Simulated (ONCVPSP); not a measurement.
Pseudopotential generation for Tl

System: thallium (Tl, Z = 81), core [Xe] 4f14, reference valence 5d10 6s1 (an ion of charge +2), valence charge 13.
Method: ONCV potential, LDA (Perdew-Wang 92), scalar-relativistic, made with ONCVPSP 4.0.1.

**Input**
```
# ATOM AND REFERENCE CONFIGURATION
# atsym  z   nc   nv     iexc    psfile
  Tl 81.00   12    2  -001012      upf
#
#   n    l    f
    1    0    2.00
    2    0    2.00
    2    1    6.00
    3    0    2.00
    3    1    6.00
    3    2   10.00
    4    0    2.00
    4    1    6.00
    4    2   10.00
    4    3   14.00
    5    0    2.00
    5    1    6.00
    5    2   10.00
    6    0    1.00
#
# PSEUDOPOTENTIAL AND OPTIMIZATION
# lmax
    3
#
#   l,   rc,      ep,       ncon, nbas, qcut
    0    1.75    0.00    4    8    4.60
    1    1.90    0.27    3    7    5.10
    2    1.50    0.00    4    8   10.90
    3    1.50    0.24    5    8    8.30
#
# LOCAL POTENTIAL
# lloc, lpopt,  rc(5),   dvloc0
    4    5    1.30   -1.00
#
# VANDERBILT-KLEINMAN-BYLANDER PROJECTORs
# l, nproj, debl
    0    2    3.40
    1    2    2.10
    2    3    4.00
    3    1    1.30
#
# MODEL CORE CHARGE
# icmod, fcfact, rcfact
    2    0.70    0.70
#
# LOG DERIVATIVE ANALYSIS
# epsh1, epsh2, depsh
   -3.00    5.00    0.02
#
# OUTPUT GRID
# rlmax, drl
    6.00    0.01
#
# TEST CONFIGURATIONS
# ncnf
    4
# nvcnf
#   n    l    f
    3
    5    2   10.00
    6    0    2.00
    6    1    1.00
#
    2
    5    2   10.00
    6    0    2.00
#
    2
    5    2   10.00
    6    0    0.00
#
    2
    5    2    9.00
    6    0    0.00
#
```

Hardware: 1 CPU thread, shared host.

Launched with:
```bash
oncvpsp.x < Tl.dat > Tl.out
```

**Log (extracts)**
```
ONCVPSP  (Optimized Norm-Conservinng Vanderbilt PSeudopotential)
scalar-relativistic version 4.0.1

#   n    l    f        energy (Ha)
    1    0    2.00    -3.1453415E+03
    2    0    2.00    -5.6061237E+02
    2    1    6.00    -4.8238121E+02
    3    0    2.00    -1.3430511E+02
    3    1    6.00    -1.1179644E+02
    3    2   10.00    -8.8458673E+01
    4    0    2.00    -3.0463729E+01
    4    1    6.00    -2.3084806E+01
    4    2   10.00    -1.4440335E+01
    4    3   14.00    -4.8673914E+00
    5    0    2.00    -5.4878725E+00
    5    1    6.00    -3.4653048E+00
    5    2   10.00    -1.2281527E+00
    6    0    1.00    -9.4885854E-01

Reference configufation results
  iterations    21
  all-electron total energy (Ha)   -2.02339942D+04

Begin loop to  construct optimized pseudo wave functions
and semi-local pseudopoentials for all angular momenta

   Wellstate for l =  0  n =  8
     eigenvalue =   2.4511
     asymptotic potential =   2.9511
     half-point radius =  3.0829

Calculating optimized projector #   1

 for l=   0

    Fraction of norm inside rc  0.239761
    Optimizing pswf for qcut=   4.59 a_B^-1,  ecut=  10.53 Ha
    Residual kinetic energy error=  2.42D-04 Ha
 ERROR pspot:  first pseudo wave function has node,          program will stop
 ERROR pspot: try changing psp parameters for this l
```

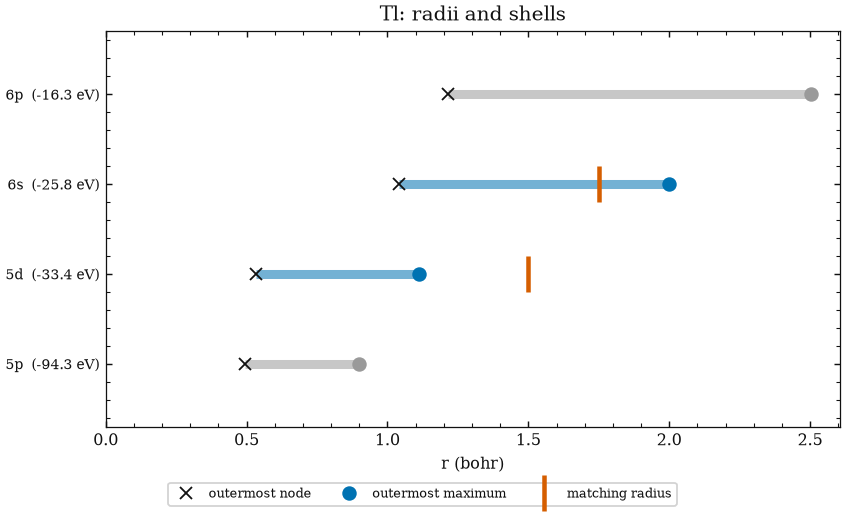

Outer shells of the all-electron reference atom: each bar runs from the outermost node (or the nucleus) to the outermost maximum of u(r); the tick is the radius chosen for the pseudo-wave. Shells without a tick have no pseudo-wave of their own. Levels, nodes and maxima are from ld1.x, scalar-relativistic.

- Radii against the shells: 5d: 1.50 bohr, outside the maximum; 6s: 1.75 bohr, between node and maximum.

**What the run reported**

```tsv
quantity	value
outcome	ended with an error
```

**Diagnosis**

The generator stopped with the message “ERROR pspot: first pseudo wave function has node, program will stop”. In words: the optimised pseudo-wave of the first projector has a node, so the radial equation cannot be inverted for a potential. It was at work on the s channel when it stopped.

The ONCVPSP run behind this lasted 0.28 s of wall time on one thread (processor not recorded).
